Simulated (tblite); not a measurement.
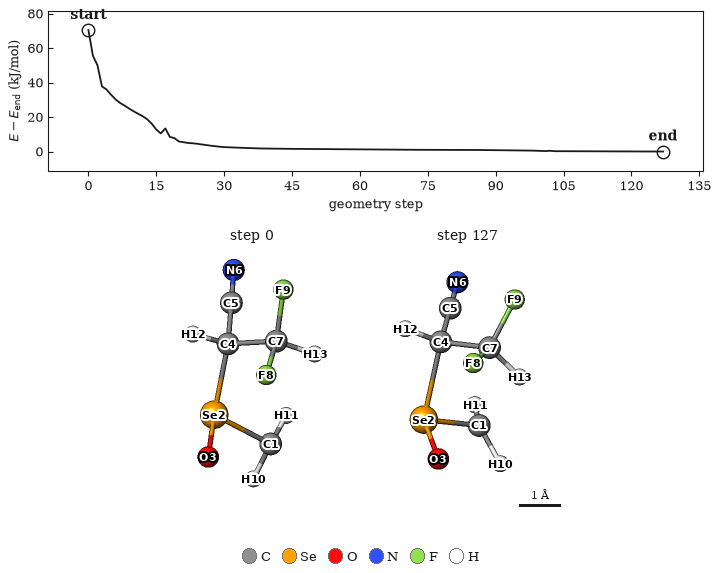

First and last geometry of a relaxation of C₄H₄F₂NOSe (multiplicity 2), with the history of the run. The picture is a ball-and-stick view, seen from a free direction.

These are results of GFN2-xTB geometry optimisation, gas phase in tblite 0.8.0, not measurements. 

Question: Read the history and describe the run.

Answer: It converged. The largest move after the best rigid fit is that of H10, 0.96 Å. Largest moves by element: H 0.96 Å, F 0.54 Å, C 0.50 Å, N 0.39 Å, O 0.36 Å, Se 0.20 Å. Among the contacts that change: Se2–C4 1.913 → 2.093 Å, C1–Se2 1.936 → 1.839 Å, Se2–O3 1.651 → 1.586 Å, C4–C5 1.460 → 1.424 Å. Bond angles that change, for instance: C1–Se2–C4 114.9° → 98.4°, H10–C1–H11 108.2° → 117.7°, Se2–C1–H10 106.9° → 115.7°. After 127 geometry steps the energy has fallen by 70.4 kJ/mol.

| step | E − E(0), kJ/mol |
| --- | --- |
| 0 | 0.00 |
| 1 | -14.90 |
| 2 | -20.40 |
| 3 | -32.67 |
| 4 | -34.44 |
| 5 | -37.48 |
| 6 | -40.16 |
| 7 | -42.25 |
| 8 | -43.82 |
| 9 | -45.53 |
| 10 | -47.12 |
| 16 | -59.93 |
| 22 | -65.46 |
| 28 | -67.35 |
| 35 | -68.42 |
| 41 | -68.78 |
| 47 | -68.94 |
| 53 | -69.03 |
| 59 | -69.15 |
| 65 | -69.35 |
| 72 | -69.44 |
| 78 | -69.46 |
| 84 | -69.51 |
| 90 | -69.62 |
| 96 | -69.80 |
| 102 | -70.00 |
| 109 | -70.28 |
| 115 | -70.33 |
| 121 | -70.41 |
| 127 | -70.45 |

Run time: the GFN2-xTB geometry optimisation behind this (13 atoms in its input) took 0.88 s of wall time on one thread of Arm Neoverse V1, with a peak memory of 0.18 GiB. The host was shared with other jobs, which can slow a run.
